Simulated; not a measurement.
## What a change does: single-point calculation on C3H9GaO3

System: C3H9GaO3 (Ga(OMe)3).
Method of run 1: RKS PBE0-D4/def2-SVP.

The geometry comes from this level: PBE-D4/def2-SVP. Text and figures count atoms from 1; the logs count them from 0 in places.

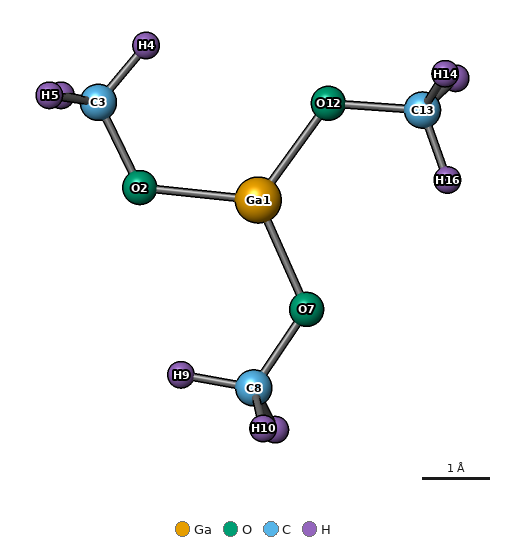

The structure as given in the input (ball-and-stick view, seen at a tilt; atoms are numbered from 1 in the order of the input). Sticks mark near contacts.

## Input file, run 1
```yaml
crystal:
  periodic: [false, false, false]
  atoms:
    - {symbol: Ga, position_ang: [0.000220, -0.000562, 0.000679]}
    - {symbol: O, position_ang: [1.419762, 0.417174, -1.008071]}
    - {symbol: C, position_ang: [2.599402, -0.370514, -1.009542]}
    - {symbol: H, position_ang: [2.554027, -1.251450, -0.330488]}
    - {symbol: H, position_ang: [3.471134, 0.249859, -0.700428]}
    - {symbol: H, position_ang: [2.804853, -0.746565, -2.037546]}
    - {symbol: O, position_ang: [-1.462800, 1.031444, -0.042441]}
    - {symbol: C, position_ang: [-1.540680, 2.190819, -0.856009]}
    - {symbol: H, position_ang: [-0.625803, 2.378556, -1.461793]}
    - {symbol: H, position_ang: [-1.716901, 3.089880, -0.222686]}
    - {symbol: H, position_ang: [-2.399822, 2.104106, -1.559318]}
    - {symbol: O, position_ang: [0.044336, -1.447409, 1.055205]}
    - {symbol: C, position_ang: [-1.058842, -1.820273, 1.865247]}
    - {symbol: H, position_ang: [-0.740503, -1.887186, 2.930262]}
    - {symbol: H, position_ang: [-1.432142, -2.825648, 1.564376]}
    - {symbol: H, position_ang: [-1.916241, -1.112242, 1.812573]}
basis:
  gaussian: {orbitals: def2-SVP, initial_orbitals: start.molden}
hamiltonian: {xc: pbe0, dispersion: d4}
scf: {omitted_lower_state_checks: [starts]}
output: {orbitals: {seedname: orbitals}}
```

Command:
```bash
dft run in.yaml --threads 4 --pin off --events-out ev --progress --plain --max-ram 8704MiB
```

Hardware: 4 threads of Arm Neoverse V2, 23 GiB of memory available, shared host.

## Output (run 1)
```
Functional definition: PBE0
  parameter a = 0.25
  parameter kappa = 0.804
  parameter beta = 0.06672455060314922
  exchange = (1 - a)*pbe_x(kappa = kappa, mu = beta*pi^2/3) + a*exact_x
  correlation = pbe_c(beta = beta)
these checks for a lower state are left out or cut short: starts
1814 factors; their error is unknown
mean field evaluation 1: about -61746.3237 eV, gradient 1.0e1 eV
mean field evaluation 2: about -61746.5595 eV, gradient 1.7e-1 eV
mean field evaluation 4: about -61746.7335 eV, gradient 2.1e-4 eV
mean field -61746.73352014 eV, -2269.1506034260 hartree, gradient 2.1e-5 eV, S^2 0.000000; 0 other end points of the search recorded, 0 dependent functions left out
reference -61746.73355482 eV, -2269.1506047006 hartree; 41, 41 occupied and 120, 120 virtual orbitals, 1814 factors
Total energy: -61747.00575266 eV, -2269.1606077864 hartree
Checks for a lower state left out: starts
```

For run 2 the input was changed thus:
```diff
-hamiltonian: {xc: pbe0, dispersion: d4}
+hamiltonian: {xc: pbe, dispersion: d4}
```

Predict how the results change.

The total energies belong to different models, so their difference says nothing on which is more stable or more accurate. The HOMO goes from −7.66 to −6.04 eV. The LUMO goes from −0.69 to −1.67 eV.

## Output (run 2)
```
Functional definition: PBE
  parameter kappa = 0.804
  parameter beta = 0.06672455060314922
  exchange = pbe_x(kappa = kappa, mu = beta*pi^2/3)
  correlation = pbe_c(beta = beta)
these checks for a lower state are left out or cut short: starts
1780 factors; their error is unknown
mean field evaluation 1: about -61744.8159 eV, gradient 1.2e1 eV
mean field evaluation 2: about -61745.2261 eV, gradient 2.9e-1 eV
mean field evaluation 4: about -61745.1534 eV, gradient 6.6e-4 eV
mean field -61745.15338785 eV, -2269.0925346355 hartree, gradient 9.1e-6 eV, S^2 0.000000; 0 other end points of the search recorded, 0 dependent functions left out
reference -61745.15343163 eV, -2269.0925362441 hartree; 41, 41 occupied and 120, 120 virtual orbitals, 1780 factors
Total energy: -61745.47254876 eV, -2269.1042635824 hartree
Checks for a lower state left out: starts
```

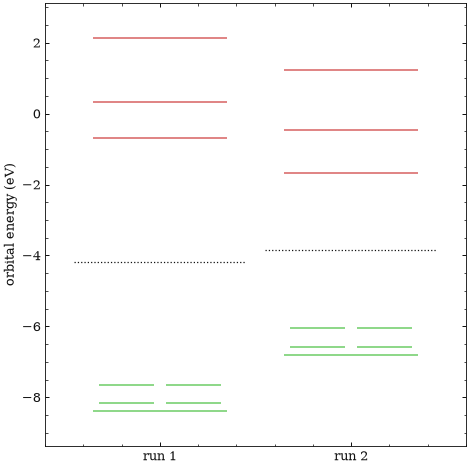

The five highest filled and three lowest empty orbital energies of the two runs; the dotted lines part filled from empty levels. The HOMO–LUMO gap is 6.98 eV in run 1 and 4.37 eV in run 2.

## The two runs side by side

| quantity | run 1 | run 2 |
| --- | --- | --- |
| outcome | converged | converged |
| total energy (hartree) | −2269.160608 | −2269.104264 |
| HOMO (eV) | −7.66 | −6.04 |
| LUMO (eV) | −0.69 | −1.67 |
| basis functions | 161 | 161 |
| wall time (shared host) | 3 s | 1.9 s |
